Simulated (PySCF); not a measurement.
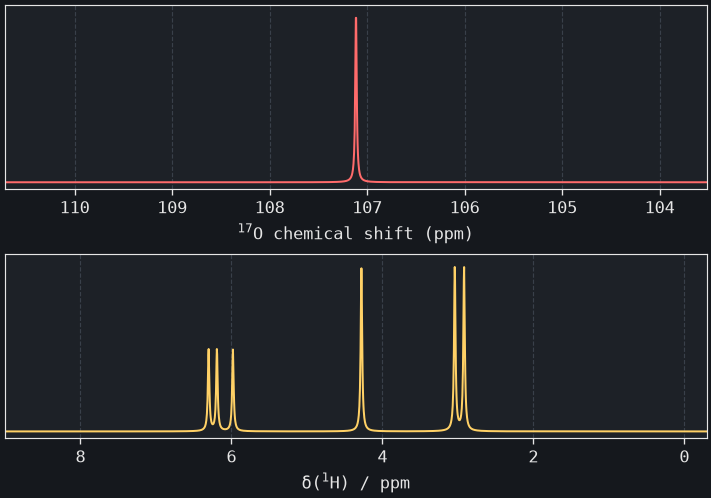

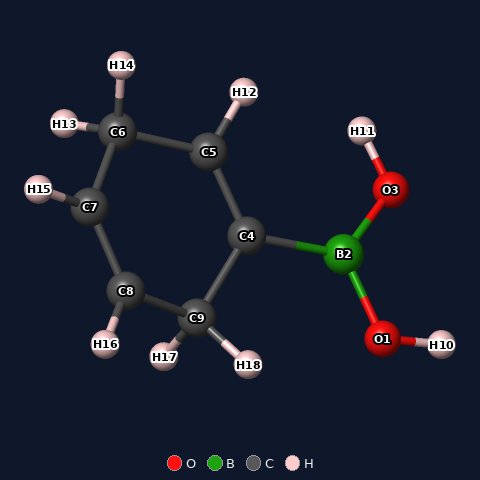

Spectrum and numbered structure of C₆H₉BO₂, SMILES OB(O)C1=CCC=CC1. GIAO shifts, PBE0/pcSseg-1 with PySCF, at a GFN2-xTB geometry (no frequency check), against H₂O for ¹⁷O and TMS for ¹H computed at the same level (¹⁷O: a single water molecule, while the usual scale starts at liquid water and gives values some tens of ppm lower). Gas phase, fully decoupled, line heights follow the number of nuclei, widths are arbitrary (no quadrupolar broadening); values of one conformer, averaged over nuclei that symmetry, rotation about single bonds or ring flips exchange, these motions taken as fast; other conformers aren't averaged in. Protons on N, O or S are those of the isolated molecule, without hydrogen bonds to neighbours or exchange.

> Where does the ¹⁷O line lie?

At 107.1 ppm (O1 and O3).

> Assign the ¹H signals to the numbered atoms.

```tsv
δ (ppm)	nuclei	atoms
6.30	1	H12
6.19	1	H16
5.98	1	H15
4.28	2	H10, H11
3.04	2	H17, H18
2.92	2	H13, H14
```

Known limits of this run: the tight-binding geometry is rougher than a DFT one and adds to the error.

The PBE0/pcSseg-1 NMR shielding run behind this (18 atoms in its input) took 28 s of wall time on one thread of AMD EPYC 7B13, with a peak memory of 0.87 GiB. The host was shared with other jobs, which can slow a run.
